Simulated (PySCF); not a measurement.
**C2HF5, SMILES `FC(F)C(F)(F)F`: what the electrons do**

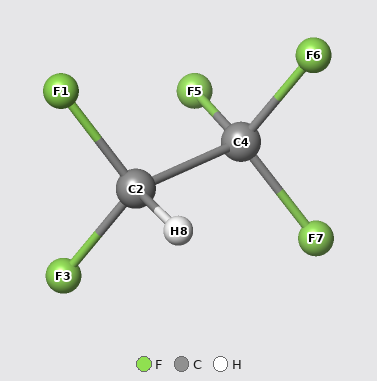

The molecule, with its atoms numbered as below. No frequency check shows the geometry to be a minimum.

Geometry (Å), atoms numbered from 1:

```
F1       1.4857    1.0838    0.0734
C2       0.8725    0.0016   -0.4279
F3       1.4832   -1.0858    0.0645
C4      -0.6177    0.0017   -0.0033
F5      -0.7773   -0.0099    1.3123
F6      -1.2328    1.0801   -0.4922
F7      -1.2353   -1.0712   -0.5010
H8       0.9606    0.0061   -1.5260
```

Part 1: Bonding charge

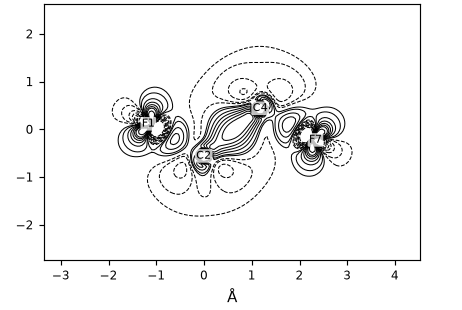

Deformation density (molecule less spherical, spin-averaged free atoms) in the plane of F1, C2, C4 and F7; contours at ±0.05 to ±0.8 e/Å³; solid lines: gain, dashed lines: loss.

Method: ωB97X/def2-TZVP; geometry: GFN2-xTB; program: PySCF.

Question: Describe the bonding that the map shows.

Answer: C2–C4: +0.70 e/Å³ at the bond critical point (bond length 1.55 Å, Mayer order 0.9). C4–F7: +0.17 e/Å³ at the bond critical point (bond length 1.33 Å, Mayer order 1.1). F1–C2: +0.10 e/Å³ at the bond critical point (bond length 1.34 Å, Mayer order 1.1); up to 0.6 Å beside the axis the gain reaches +0.34 e/Å³. In all, 1.8 electrons gather in the regions of gain relative to the promolecule. A small or negative value marks a very polar bond, one between electron-rich atoms, whose free-atom densities already overlap strongly, a long bond to a heavier atom, or a closed-shell contact such as a hydrogen bond.

Part 2: Bond critical points

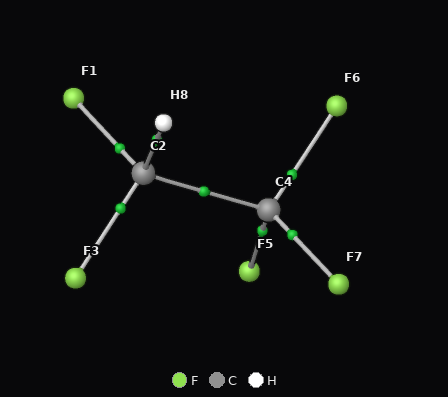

Molecular graph of the electron density (QTAIM): bond paths, bond critical points (green), ring points (magenta, if any); weak paths are dashed.

Question: How many critical points of each kind are there, and does the count close?

Answer: 8 nuclei, 7 bond, 0 ring and 0 cage critical points: 8 − 7 + 0 − 0 = 1, as the Poincaré–Hopf relation requires.

Question: Give the properties at the bond critical points.

Answer:
```tsv
bond	length (Å)	ρ (a.u.)	∇²ρ (a.u.)	ε	H (a.u.)
C4–F5	1.325	0.296	−0.43	0.12	−0.476
C2–H8	1.102	0.294	−1.10	0.02	−0.299
C4–F7 (2 alike)	1.334	0.290	−0.45	0.12	−0.462
C2–F3 (2 alike)	1.341	0.278	−0.28	0.20	−0.435
C2–C4	1.549	0.267	−0.77	0.04	−0.235
```

Question: What kind of interaction is C2–C4?

Answer: Shared-shell (covalent): ρ = 0.267, ∇²ρ = −0.77, H = −0.235 a.u.

Part 3: Local ionisation energy

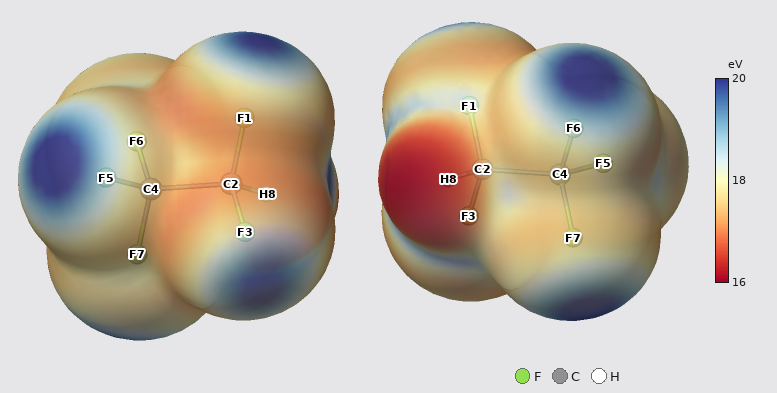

Average local ionisation energy on the surface of electron density 0.001 a.u. (back view left, front view right).

Question: Locate the minima of the map.

Answer: The lowest value is 16.0 eV, 1.3 Å from H8. Further minima include 16.9 eV, 1.7 Å from F1. For comparison, the highest occupied orbital lies at −13.0 eV.

Question: What volume does the surface enclose, and what is the dipole moment?

Answer: About 91 Å³; the dipole moment is 1.5 D.

Part 4: In an electric field

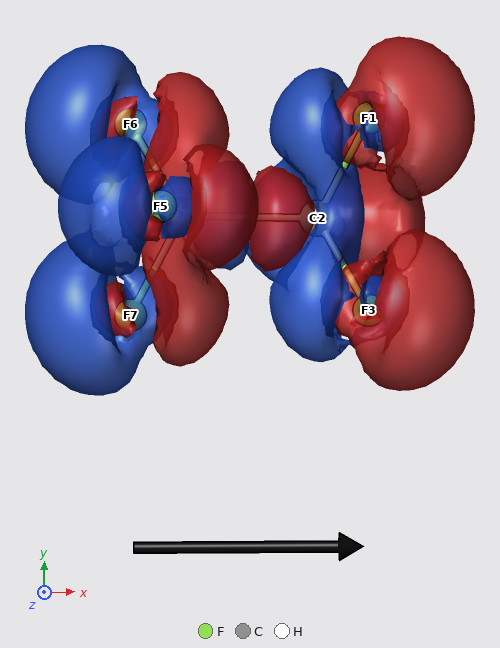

Change of the electron density in a uniform field of 0.21 V/Å along +x (arrow), surfaces at ±0.001 e/Å³ (blue: gain, red: loss).

PySCF calculation, ωB97X/def2-TZVP, gas phase; geometry: GFN2-xTB. A basis without diffuse functions makes polarisabilities too small.

Question: What dipole is induced, and what polarisability does it imply?

Answer: The induced dipole is 0.29 D (along the field); α along this axis, from the fields in both directions, is 28 bohr³ (4.2 Å³).

Question: Which atoms gain and lose the most charge?

Answer: Electrons gather most on F6 and F7 alike (Hirshfeld charge changes by −0.005 e) and leave F1 and F3 alike most (+0.005 e); 0.034 electrons are displaced in all.

Part 5: Removing or adding an electron

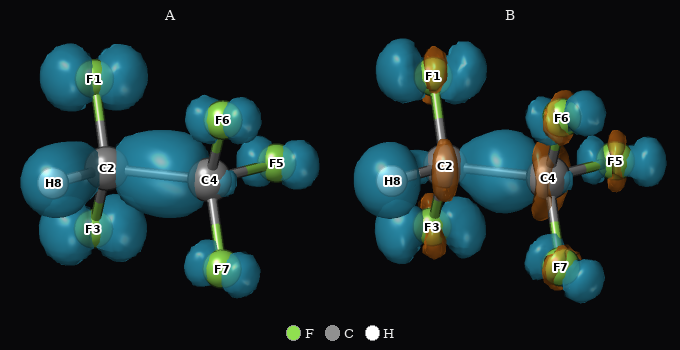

The Fukui function f⁻ from two separate SCF calculations and the density of the HOMO, at ±0.06 e/Å³ (light blue positive, orange negative).

Computed with PySCF, ωB97X/def2-TZVP, geometry: GFN2-xTB.

Question: Which panel is which, and how good is the frozen-orbital picture?

Answer: B is f⁻ (it has negative regions), A the HOMO density. The HOMO lies on C2 (19 %), F1 and F3 (18 % each) and C4 (14 %); f⁻ (Hirshfeld-condensed) is largest on F1 and F3 (0.17 each), C2 (0.12) and H8 (0.12); the vertical ionisation energy is 13.31 eV (the stability of the cation's solution wasn't checked). Relaxation shifts 14 % of the electron between atoms. The orbital energy is −13.04 eV.

Time and hardware: 3 timed runs behind this (inputs of 8 atoms) took 19 to 57 s of wall time each, on one thread of Intel Xeon Platinum 8375C (Ice Lake). The hosts were shared with other jobs.
